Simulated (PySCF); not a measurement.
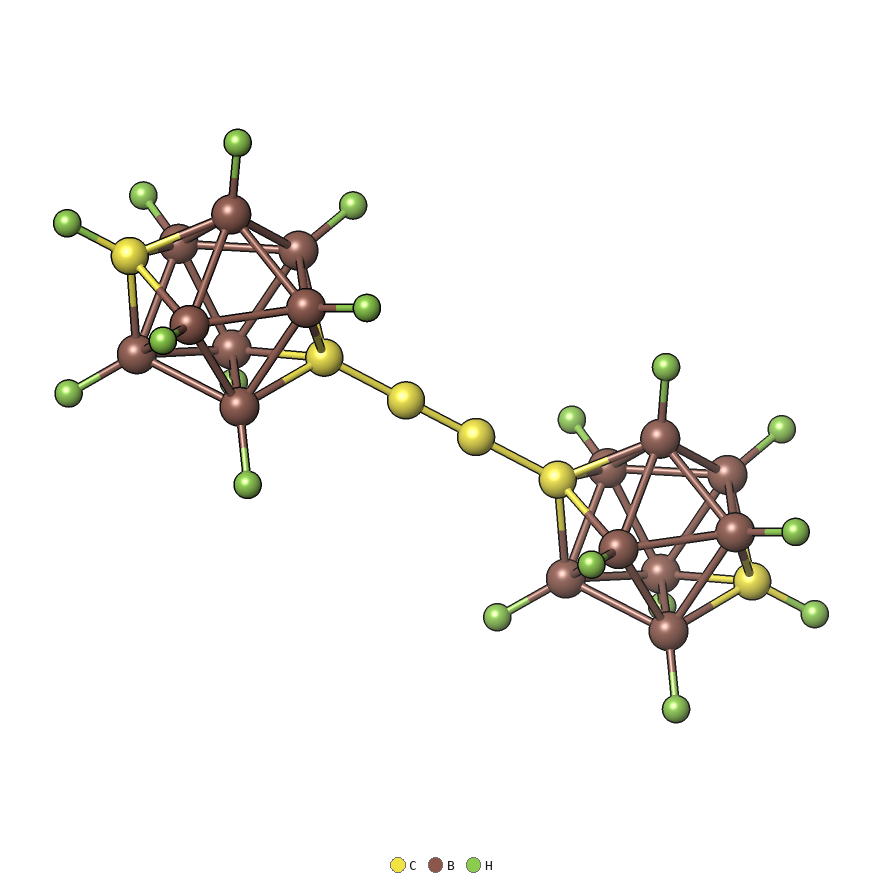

Computed geometry: GFN2-xTB optimisation. No frequency run is at hand to confirm it as a minimum. Method: PBE/6-31G*, gas phase (PySCF 2.14.0). Excitations: vertical, linear response.

Predict the main results.

The species is C₆H₁₈B₁₆.
- HOMO energy (Kohn–Sham orbital): −6.51 eV
- LUMO energy (Kohn–Sham orbital): −2.56 eV
- HOMO–LUMO gap: 3.96 eV
- mean static polarisability: 252.9 bohr³
- lowest vertical singlet excitation: 3.97 eV
- its oscillator strength: 0.000

The geometry is semi-empirical. Around B such bond lengths and angles can be off by a tenth of an ångström or more and by several degrees, and values that hang on the shape move with them.

The TDDFT PBE/6-31G* run behind this (40 atoms in its input) took 65 s of wall time on one thread of Intel Xeon 6975P-C, with a peak memory of 0.61 GiB. The host was shared with other jobs.
